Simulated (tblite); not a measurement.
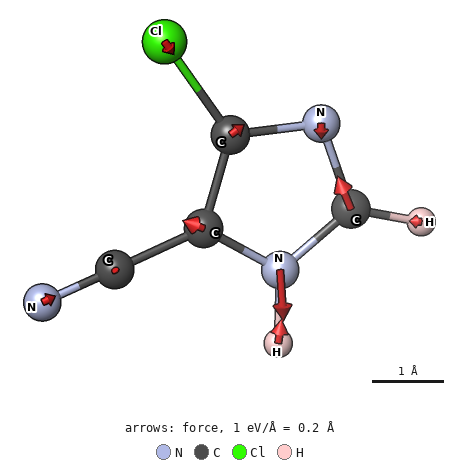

Starting geometry of C$_{4}$H$_{2}$ClN$_{3}$ with the computed forces as red arrows. The picture is a ball-and-stick view, seen at a tilt.

All numbers below come from tblite 0.8.0, GFN2-xTB geometry optimisation, gas phase. 

What follows when this structure is relaxed?

Answer. It isn't relaxed: the largest force vector, on an N atom, is 3.86 eV/Å. The final displacements follow the starting forces only in part (cosine between the two patterns 0.57). The energy falls by 32.4 kJ/mol in 25 geometry steps. The atom that moves furthest after the best rigid fit is an H atom (0.096 Å). Largest moves by element: H 0.096 Å, Cl 0.088 Å, N 0.079 Å, C 0.070 Å. Near-neighbour distances that change, for instance: H–N 1.070 → 1.008 Å, C–Cl 1.749 → 1.692 Å, C–N 1.363 → 1.307 Å, C–C 1.429 → 1.396 Å. Bond angles that change, for instance: C–N–C 112.1° → 107.0°, C–N–H 120.0° → 125.2°, N–C–N 107.1° → 112.2°.
